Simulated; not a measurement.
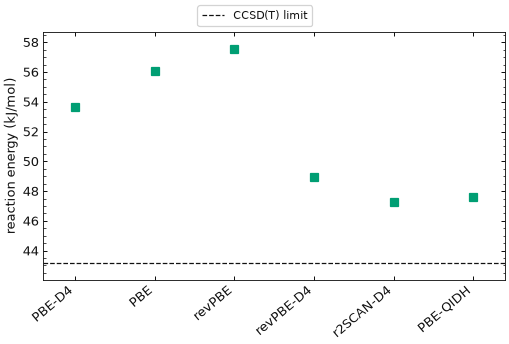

Electronic reaction energy of SnGeH₄ClF ([F][SnH]([Cl])[GeH3]) + CH₅N (CN) → CH₅ClFNSn (C[NH][SnH]([F])[Cl]) + GeH₄ ([GeH4]) (SMILES in brackets) at several levels (functionals in def2-TZVPP unless a basis is named), isolated molecules at PBE0-D4 triple-zeta geometries, minima by their frequencies, no zero-point or thermal terms. The line is frozen-core CCSD(T) at the basis limit (MP2 extrapolated from triple and quadruple zeta, plus CCSD(T) less MP2 in a smaller set). PBE-QIDH holds a correlation term that converges slowly with the basis, so part of the distance to the limit is basis error. No dispersion term is added to PBE, revPBE and PBE-QIDH. Core potentials past Kr. The limit lies 4.3 kJ/mol from CCSD(T)/def2-TZVPP, so the line itself is uncertain by a part of that.

Q: What do zero-point energy and temperature add?

A: Zero-point change −10.0 kJ/mol; at 298.15 K and 1 bar the CCSD(T) limit plus thermal terms gives an enthalpy of reaction of 32.8 and a free energy of 41.6 kJ/mol (harmonic PBE0-D4 modes, ideal gas).

Q: Which level comes closest to the line (CCSD(T) limit), and which misses most?

A: Closest r2SCAN-D4 (47.3 kJ/mol), against 43.2 kJ/mol; farthest revPBE (57.5 kJ/mol).

Caveats: no scalar relativity up to krypton; outer-core shells are correlated without core-valence functions, which makes the correlated values less sure; spin-orbit coupling is left out, and with Sn it can shift these values; one conformer of each flexible molecule.
